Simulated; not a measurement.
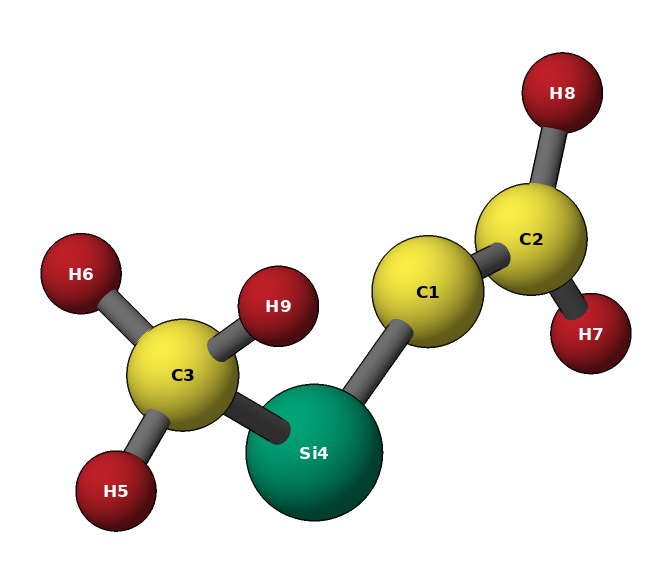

The questions are on Mulliken charges. The species has charge +1 and is a spin singlet. Computed geometry: PBE-D4/def2-SVP optimisation. No frequency run is at hand to confirm it as a minimum. Level of theory: RKS PBE-D4/def2-SVP.

List the Mulliken charges.

```json
{"atom": "C1", "value (e)": "−0.10"}
{"atom": "C2", "value (e)": "0.01"}
{"atom": "C3", "value (e)": "−0.31"}
{"atom": "Si4", "value (e)": "0.58"}
{"atom": "H5", "value (e)": "0.15"}
{"atom": "H6", "value (e)": "0.16"}
{"atom": "H7", "value (e)": "0.17"}
{"atom": "H8", "value (e)": "0.17"}
{"atom": "H9", "value (e)": "0.16"}
```

Mulliken values depend strongly on the basis set and can even reverse the polarity of a bond.

Run time: the run behind this (9 atoms in its input) needed 25 s (wall time) on 2 threads of Arm Neoverse V2. The host was shared with other jobs. The program was a development build.
